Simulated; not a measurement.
H3S3: several calculations on one system

## 1. Relaxation

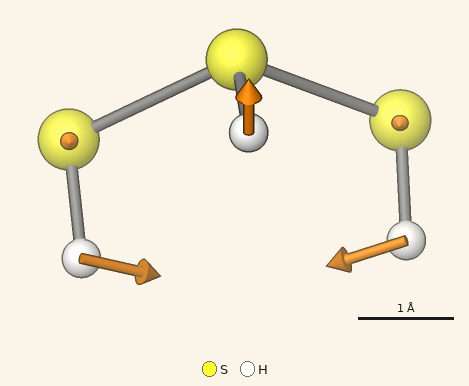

This is a relaxation of H3S3 (charge +1). The starting structure is drawn; orange arrows show the displacements, magnified 5 times. The two geometries are superimposed by the best rigid fit.

Style: ball-and-stick. Shown from a free direction.

The run was meant to prepare an end point of a later path (hydrogen shift) calculation, from a guessed geometry; whether the relaxed structure still is that end point isn't judged here.

Computed with an electronic-structure code, RKS r2SCAN-D4/def2-SVPD. (no spin polarisation; force threshold 0.02 eV/Å; at most 50 steps)

**Which element moves most?**

Hydrogen: up to 0.20 Å, against 0.04 Å for sulfur.

**What happened in the run?**

After 3 accepted moves (4 points after the start) the energy has fallen by 4.51 kJ/mol. The largest force component goes from 0.58 to 0.016 eV/Å. The line search rejected the trial step at point 1 of the run, counted from 0. An H atom moves most after the best rigid fit: 0.20 Å. Largest moves by element: H 0.20 Å, S 0.04 Å. Some distances before and after: H–S 1.344 → 1.359 Å, S–S 2.099 → 2.087 Å. Bond angles that change, for instance: S–S–H 99.4° → 96.4°, S–S–H 98.4° → 100.6°, S–S–H 98.5° → 100.7°.

## 2. Relaxation

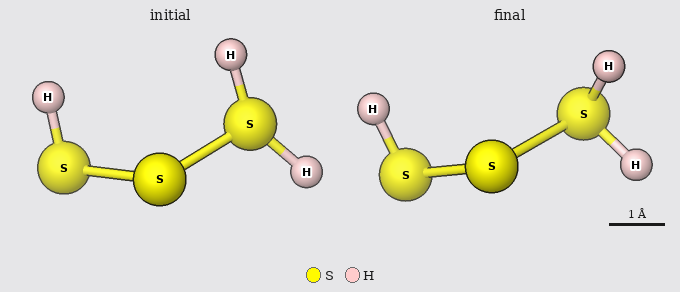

The structure of H₃S₃ (charge +1) before (left) and after (right) a relaxation, at one scale.

The picture is a ball-and-stick view, seen at a tilt.

The run was meant to prepare an end point of a later path (hydrogen shift) calculation, from a guessed geometry; whether the relaxed structure still is that end point isn't judged here.

All numbers below come from an electronic-structure code, RKS r2SCAN-D4/def2-SVPD. (no spin polarisation; force threshold 0.02 eV/Å; at most 50 steps)

### Describe what moved and what it gained.

Over 8 geometry steps the energy falls by 186.5 kJ/mol. Largest force component: 2.5 eV/Å at the start, 0.019 eV/Å at the end. The largest move after the best rigid fit is that of an H atom, 0.77 Å. Largest moves by element: H 0.77 Å, S 0.46 Å. Among the contacts that change: S–S 2.099 → 2.306 Å, S–S 2.099 → 1.995 Å, H–S 1.344 → 1.364 Å, H–S 1.380 → 1.363 Å. Among the angles between lasting bonds that change: H–S–H 146.9° → 93.6°, S–S–H 111.1° → 97.3°, S–S–S 113.3° → 105.5°. Cost: 25 s on 2 threads of Intel(R) Xeon(R) Platinum 8259CL CPU @ 2.50GHz (Skylake/Cascade Lake), with other jobs on the host, peak memory 0.18 GiB.

## 3. Path

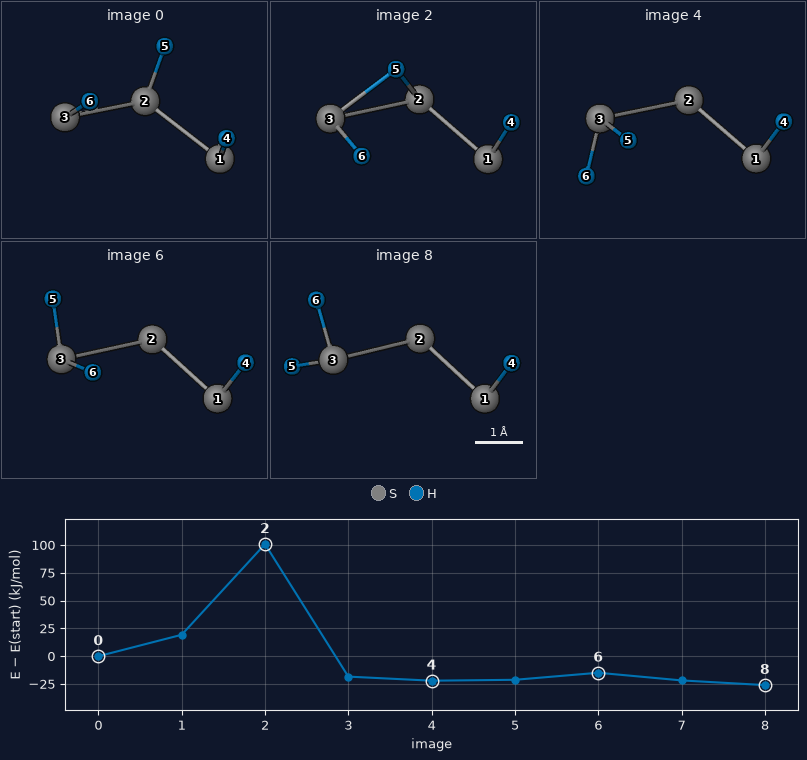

A search for the minimum-energy path of H$_{3}$S$_{3}$ (charge +1) by the nudged elastic band. Images are numbered from 0 (start) to 8 (end). A ball-and-stick model, seen from a free direction.

All numbers below come from an electronic-structure code, RKS r2SCAN-D4/def2-SVPD. Run with 7 movable images; climbing image; force threshold 0.05 eV/Å; iteration limit 60; starting path through a guess of the saddle point.

Question: Describe the mechanism and the energy profile.

Answer: The path has more than one stage, and so few images may leave a stage unresolved. Breaking: S2–H5 (1.36 → 1.49 at the top → 2.82 Å). Forming: S3–H5 (2.70 → 1.77 at the top → 1.36 Å). The highest point, image 2, lies 100.9 kJ/mol above the start and 126.8 kJ/mol above the end; the end is at −26.0 kJ/mol relative to the start. The band converged in 21 iterations. The largest component of the band force went from 3.6 to 0.042 eV/Å. The climbing image converged on the top of the path. Its vibrational analysis gives one imaginary mode (985i cm⁻¹), as a transition state must have.

Cost: 6.5 min on 2 threads of Intel(R) Xeon(R) Platinum 8259CL CPU @ 2.50GHz (Skylake/Cascade Lake), with other jobs on the host, peak memory 0.19 GiB.
